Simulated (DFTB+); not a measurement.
# Geometry relaxation, with input and output: C3H2NS (charge −1) (part 1 of 2)

- system: C3H2NS, charge −1
- method: GFN1-xTB, R-SCC, dispersion built in (DFTB+ 25.1)

The geometry comes from this level: GFN2-xTB.

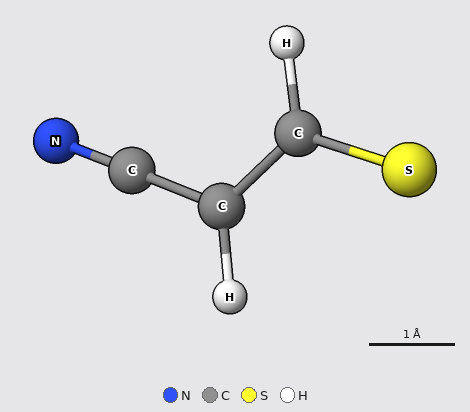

The structure as given in the input (ball-and-stick view, seen at a tilt). Bond lengths as drawn: C–C 1.37 to 1.38 Å, C–H 1.08 to 1.09 Å, C–N 1.16 Å and C–S 1.68 Å.

**Input file (dftb_in.hsd)**
```
# GFN1-XTB geometry optimisation
Geometry {
  TypeNames {
    "N" "C" "S" "H"
  }
  TypesAndCoordinates [Angstrom] {
    1 -0.630940 -1.347440 2.109350
    2 -0.248290 -0.930480 1.096320
    2 0.215550 -0.441910 -0.107660
    2 -0.022510 0.836750 -0.525150
    3 0.502950 1.513930 -1.970730
    4 0.788700 -1.118080 -0.730570
    4 -0.605450 1.487230 0.128430
  }
}

Driver = GeometryOptimisation {
  Optimiser = Rational {}
  MaxSteps = 200
  Convergence {
    GradElem = 0.001
  }
  AppendGeometries = Yes
}

Hamiltonian = xTB {
  Method = "GFN1-xTB"
  Charge = -1
  SCCTolerance = 1e-08
}

Analysis {
  PrintForces = Yes
}

Options {
  WriteResultsTag = Yes
}

ParserOptions {
  ParserVersion = 14
}
```

Run on 1 thread of Intel Xeon (Emerald Rapids), 144 GiB of memory available, shared host.

Command:
```bash
dftb+ > output.log
```

**The program's output**
```
|  DFTB+ development version (commit: a23bfb2)

Reading input file 'dftb_in.hsd'
Parser version: 14

--------------------------------------------------------------------------------

Processed input in HSD format written to 'dftb_pin.hsd'

Starting initialization...
--------------------------------------------------------------------------------
WARNING!
-> Dipole printed for a charged system : origin dependent quantity
OpenMP threads:              1
Chosen random seed:          1987701262
Current stacksize:           unlimited
Mode:                        Geometry optimisation relaxation
Self consistent charges:     Yes
SCC-tolerance:                 0.100000E-07
Max. scc iterations:                    100
Shell resolved Hubbard:      Yes
Spin polarisation:           No
Nr. of up electrons:            13.000000
Nr. of down electrons:          13.000000
Periodic boundaries:         No
Electronic solver:           Relatively robust
Mixer:                       Broyden mixer
Mixing parameter:                  0.200000
Nr. of chrg. vec. in memory:            100
Max. SCC-cycles:                        100
Max. nr. of geometry steps:             200
tblite library version:      0.3.0
-> parametrization:          GFN1-xTB
-> repulsion:                Yes
-> dispersion:               Yes
-> halogen bonding:          Yes
-> electrostatics:           Yes
   -> isotropic:             Yes
   -> anisotropic:           No
   -> third-order:           Yes
Electronic temperature:              0.950045E-03 H      0.258520E-01 eV
Initial charges:             Set automatically (system chrg:  -0.100E+01)
Included shells:             N:  s, p
                             C:  s, p
                             S:  s, p, d
                             H:  s, s2
Extra options:
                             Mulliken analysis
                             Force calculation
Force type                   original

--------------------------------------------------------------------------------

***  Geometry step: 0

 iSCC Total electronic   Diff electronic      SCC error
    1   -0.14410614E+02    0.00000000E+00    0.14720921E+01
    2   -0.14636244E+02   -0.14410614E+02    0.89548885E+00
    3   -0.14663322E+02   -0.22562959E+00    0.66317144E+00
    4   -0.14619601E+02   -0.27078066E-01    0.54711346E+00
    5   -0.14671222E+02    0.43721136E-01    0.10416271E+00
    6   -0.14673816E+02   -0.51621744E-01    0.20882658E-01
    7   -0.14673833E+02   -0.25939520E-02    0.17119672E-01
    8   -0.14673888E+02   -0.16180873E-04    0.10743571E-02
    9   -0.14673888E+02   -0.55661691E-04    0.17112104E-02
   10   -0.14673888E+02    0.43512964E-06    0.63791299E-03
   11   -0.14673888E+02   -0.48310659E-06    0.40467262E-03
   12   -0.14673888E+02   -0.41934868E-07    0.35815595E-04
   13   -0.14673888E+02   -0.30161358E-07    0.91275733E-05
   14   -0.14673888E+02   -0.17575097E-09    0.49565969E-06
   15   -0.14673888E+02   -0.15495161E-10    0.16631285E-07
   16   -0.14673888E+02   -0.53290705E-13    0.19061335E-07
   17   -0.14673888E+02    0.35527137E-14    0.23900881E-11

Total Energy:                      -14.4638450892 H         -393.5813 eV
Extrapolated to 0K:                -14.4638450892 H         -393.5813 eV
Total Mermin free energy:          -14.4638450892 H         -393.5813 eV
Force related energy:              -14.4638450892 H         -393.5813 eV

total energy  -1.4463845E+01 H       energy change -1.4463845E+01 H
gradient norm  3.1888008E-02 H/a0    max. gradient  2.0065352E-02 H/a0
step length    0.0000000E+00 a0      max. step      0.0000000E+00 a0

--------------------------------------------------------------------------------

***  Geometry step: 1

 iSCC Total electronic   Diff electronic      SCC error
    1   -0.14666934E+02    0.00000000E+00    0.39545823E-01
    2   -0.14667201E+02    0.69548177E-02    0.95908394E-02
    3   -0.14667224E+02   -0.26777270E-03    0.26612359E-02
    4   -0.14667225E+02   -0.23006880E-04    0.13126206E-02
    5   -0.14667225E+02   -0.18374501E-06    0.13259699E-03
    6   -0.14667225E+02   -0.13480046E-07    0.97291448E-04
    7   -0.14667225E+02   -0.67708843E-08    0.28653807E-04
    8   -0.14667225E+02   -0.67484329E-09    0.74240249E-05
    9   -0.14667225E+02   -0.45119464E-10    0.27451731E-06
   10   -0.14667225E+02   -0.92317265E-11    0.71704019E-07
   11   -0.14667225E+02   -0.10658141E-13    0.10957422E-07
   12   -0.14667225E+02   -0.17763568E-14    0.40935078E-09

Total Energy:                      -14.4643247791 H         -393.5943 eV
Extrapolated to 0K:                -14.4643247791 H         -393.5943 eV
Total Mermin free energy:          -14.4643247791 H         -393.5943 eV
Force related energy:              -14.4643247791 H         -393.5943 eV

total energy  -1.4464325E+01 H       energy change -4.7968991E-04 H
gradient norm  2.1611380E-02 H/a0    max. gradient  1.5189563E-02 H/a0
step length    3.1888008E-02 a0      max. step      2.0065352E-02 a0

--------------------------------------------------------------------------------

***  Geometry step: 2

 iSCC Total electronic   Diff electronic      SCC error
    1   -0.14668806E+02    0.00000000E+00    0.11845647E-01
    2   -0.14668828E+02   -0.15811145E-02    0.56406658E-02
    3   -0.14668832E+02   -0.22652614E-04    0.21718411E-02
    4   -0.14668833E+02   -0.37108133E-05    0.11477859E-02
    5   -0.14668833E+02   -0.58920157E-06    0.26239158E-03
    6   -0.14668833E+02   -0.87311687E-08    0.77459170E-04
    7   -0.14668833E+02   -0.28871323E-08    0.37076606E-04
    8   -0.14668833E+02   -0.25997160E-09    0.37969809E-05
    9   -0.14668833E+02   -0.74754425E-10    0.40059286E-06
   10   -0.14668833E+02   -0.61355365E-11    0.14944488E-07
   11   -0.14668833E+02   -0.71054274E-14    0.66617185E-08

Total Energy:                      -14.4644839604 H         -393.5986 eV
Extrapolated to 0K:                -14.4644839604 H         -393.5986 eV
Total Mermin free energy:          -14.4644839604 H         -393.5986 eV
Force related energy:              -14.4644839604 H         -393.5986 eV

total energy  -1.4464484E+01 H       energy change -1.5918130E-04 H
gradient norm  1.7583493E-02 H/a0    max. gradient  9.7240572E-03 H/a0
step length    2.3953936E-02 a0      max. step      1.2878569E-02 a0

--------------------------------------------------------------------------------

***  Geometry step: 3

 iSCC Total electronic   Diff electronic      SCC error
    1   -0.14665865E+02    0.00000000E+00    0.65424426E-02
    2   -0.14665868E+02    0.29676664E-02    0.36274806E-02
    3   -0.14665869E+02   -0.33941515E-05    0.11700696E-02
    4   -0.14665869E+02   -0.46249439E-06    0.37000063E-03
    5   -0.14665869E+02   -0.19685164E-07    0.85161499E-04
    6   -0.14665869E+02   -0.98694439E-08    0.38629205E-04
    7   -0.14665869E+02   -0.44750514E-09    0.97698559E-05
    8   -0.14665869E+02   -0.68510531E-10    0.12112634E-05
    9   -0.14665869E+02   -0.87023722E-11    0.17065410E-06
   10   -0.14665869E+02   -0.35171865E-12    0.92715247E-08

Total Energy:                      -14.4646241478 H         -393.6024 eV
Extrapolated to 0K:                -14.4646241478 H         -393.6024 eV
Total Mermin free energy:          -14.4646241478 H         -393.6024 eV
Force related energy:              -14.4646241478 H         -393.6024 eV

total energy  -1.4464624E+01 H       energy change -1.4018737E-04 H
gradient norm  6.7640460E-03 H/a0    max. gradient  4.0256956E-03 H/a0
step length    1.4045886E-02 a0      max. step      6.6647319E-03 a0

--------------------------------------------------------------------------------

***  Geometry step: 4

 iSCC Total electronic   Diff electronic      SCC error
    1   -0.14663260E+02    0.00000000E+00    0.53659295E-02
    2   -0.14663263E+02    0.26092946E-02    0.26230231E-02
    3   -0.14663264E+02   -0.38784859E-05    0.11456399E-02
    4   -0.14663264E+02   -0.35774913E-06    0.36441202E-03
    5   -0.14663264E+02   -0.35871146E-08    0.89940586E-04
    6   -0.14663264E+02   -0.62743908E-08    0.34558093E-04
    7   -0.14663264E+02   -0.78913232E-09    0.96298670E-05
    8   -0.14663264E+02   -0.69666939E-10    0.30232820E-05
    9   -0.14663264E+02   -0.88533625E-11    0.13381265E-06
   10   -0.14663264E+02   -0.14477308E-11    0.11156464E-07
   11   -0.14663264E+02   -0.35527137E-14    0.73880044E-08

Total Energy:                      -14.4646791630 H         -393.6039 eV
Extrapolated to 0K:                -14.4646791630 H         -393.6039 eV
Total Mermin free energy:          -14.4646791630 H         -393.6039 eV
Force related energy:              -14.4646791630 H         -393.6039 eV

total energy  -1.4464679E+01 H       energy change -5.5015237E-05 H
gradient norm  2.8273485E-03 H/a0    max. gradient  1.2711726E-03 H/a0
step length    1.6878667E-02 a0      max. step      9.9234175E-03 a0

--------------------------------------------------------------------------------

***  Geometry step: 5

 iSCC Total electronic   Diff electronic      SCC error
    1   -0.14662933E+02    0.00000000E+00    0.89547615E-03
    2   -0.14662934E+02    0.33038577E-03    0.33419537E-03
    3   -0.14662934E+02   -0.21963262E-06    0.27798171E-03
    4   -0.14662934E+02   -0.25159208E-07    0.10529241E-03
    5   -0.14662934E+02   -0.33035263E-09    0.66403992E-05
    6   -0.14662934E+02   -0.23529267E-09    0.12695117E-05
    7   -0.14662934E+02   -0.70023987E-11    0.35616781E-06
    8   -0.14662934E+02   -0.25401903E-12    0.13020354E-06
    9   -0.14662934E+02   -0.17763568E-13    0.63799321E-08

Total Energy:                      -14.4646876010 H         -393.6042 eV
Extrapolated to 0K:                -14.4646876010 H         -393.6042 eV
Total Mermin free energy:          -14.4646876010 H         -393.6042 eV
Force related energy:              -14.4646876010 H         -393.6042 eV

total energy  -1.4464688E+01 H       energy change -8.4379912E-06 H
gradient norm  2.2022768E-03 H/a0    max. gradient  1.0526168E-03 H/a0
step length    5.3312874E-03 a0      max. step      3.3059268E-03 a0

--------------------------------------------------------------------------------

***  Geometry step: 6

 iSCC Total electronic   Diff electronic      SCC error
    1   -0.14663016E+02    0.00000000E+00    0.71483427E-03
    2   -0.14663016E+02   -0.82545536E-04    0.31258558E-03
    3   -0.14663016E+02   -0.15802262E-06    0.23782280E-03
    4   -0.14663016E+02   -0.22644882E-07    0.78077628E-04
    5   -0.14663016E+02   -0.74816597E-09    0.14032862E-04
    6   -0.14663016E+02   -0.10137313E-09    0.61749992E-05
    7   -0.14663016E+02   -0.14967583E-10    0.17311784E-05
    8   -0.14663016E+02   -0.32382985E-11    0.12304003E-06
    9   -0.14663016E+02   -0.28599345E-12    0.11897750E-07
   10   -0.14663016E+02   -0.35527137E-14    0.77097706E-09

Total Energy:                      -14.4646955325 H         -393.6044 eV
Extrapolated to 0K:                -14.4646955325 H         -393.6044 eV
Total Mermin free energy:          -14.4646955325 H         -393.6044 eV
Force related energy:              -14.4646955325 H         -393.6044 eV

total energy  -1.4464696E+01 H       energy change -7.9314488E-06 H
gradient norm  1.5269759E-03 H/a0    max. gradient  6.4438537E-04 H/a0
step length    6.9922299E-03 a0      max. step      3.3951301E-03 a0

Geometry converged

--------------------------------------------------------------------------------
--------------------------------------------------------------------------------
SCC                                    +       0.04 ( 63.6%)       0.05 ( 71.0%)
Post-SCC processing                    +       0.01 ( 22.0%)       0.01 ( 18.8%)
--------------------------------------------------------------------------------
Missing                                +       0.01 ( 14.5%)       0.01 ( 10.1%)
Total                                  =       0.06 (100.0%)       0.07 (100.0%)
--------------------------------------------------------------------------------
```

The DFTB+ run behind this (7 atoms in its input) took 0.1 s of wall time on one thread of Intel Xeon Platinum 8559C (Emerald Rapids). The machine was shared with other jobs.
